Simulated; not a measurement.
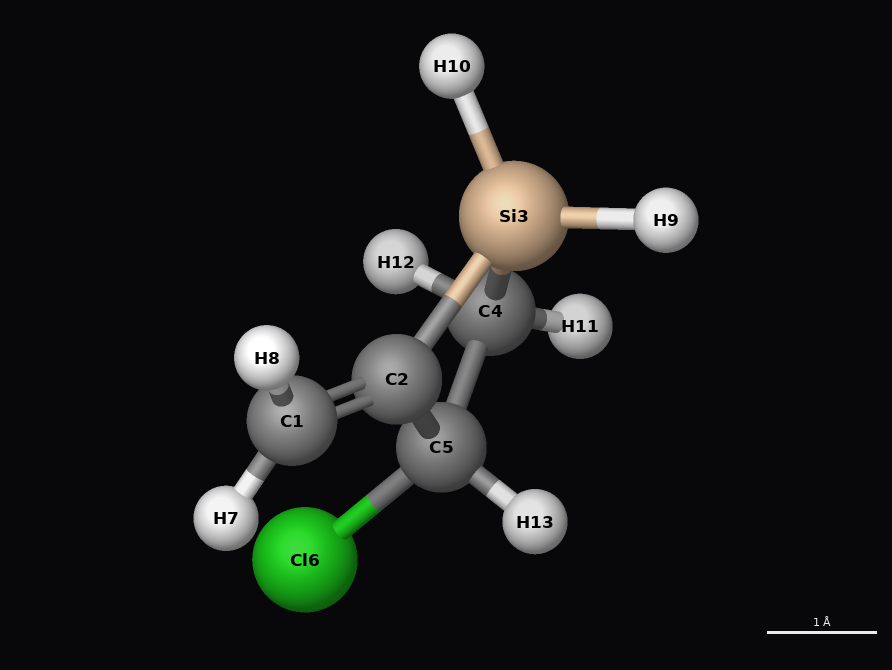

Atoms carry their numbers in the input. The computed structure is the end point of a PBE-D4/def2-SVP optimisation. No frequency run is at hand to confirm it as a minimum.

### How are the neighbours of atom 1 arranged?

C1 has 3 neighbours (C2 at 1.34, H7 at 1.10, H8 at 1.10 Å); the arrangement is trigonal planar.

### Describe the coordination of atom 5.

C5 has 4 neighbours (C2 at 1.53, C4 at 1.55, Cl6 at 1.82, H13 at 1.11 Å); the arrangement is tetrahedral.

### What is the dihedral angle C1–C2–Si3–C4?

149° in size, that is anticlinal.

Time and hardware: the calculation behind this (13 atoms in its input) took 18 s of wall time on 2 threads of AMD EPYC 7R13. The host was shared with other jobs. The program was a development build.
